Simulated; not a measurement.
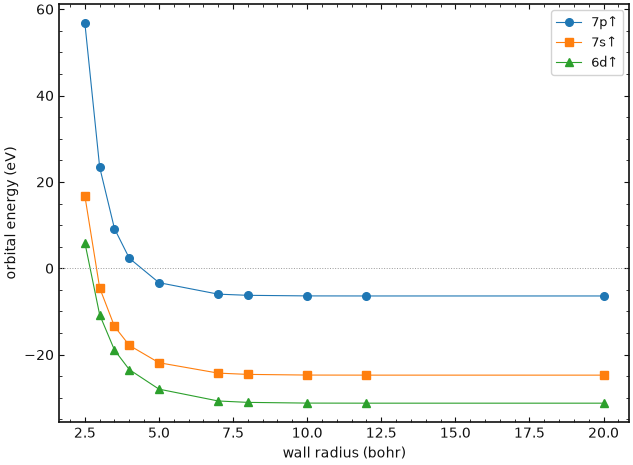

The neutral tennessine atom; electrons: [Rn] 5f14 6d10 7s2 7p5 (high spin). It is put inside a hard spherical wall of varying radius. Level of theory: scalar-relativistic Kohn-Sham, PBE, spin-polarised, spherical densities, finite nucleus. Computed with the in-house radial solver. The plot shows the outer orbital energies (spin up).

Q: How do the levels move, and do any cross?

A: The levels rise as the wall closes in: 7p↑ goes from −6.41 eV at 20 bohr to 56.8 eV at 2.5 bohr and passes zero between 5 and 4 bohr. No two of the levels drawn cross. The fastest to rise is 7p↑ (by 63.2 eV), the slowest 6d↑ (by 37.2 eV): the wall presses hardest on the most extended orbitals.

Run times: 10 timed runs behind this took 0.36 to 0.39 s of wall time each (median 0.38 s), on one thread (processor not recorded).
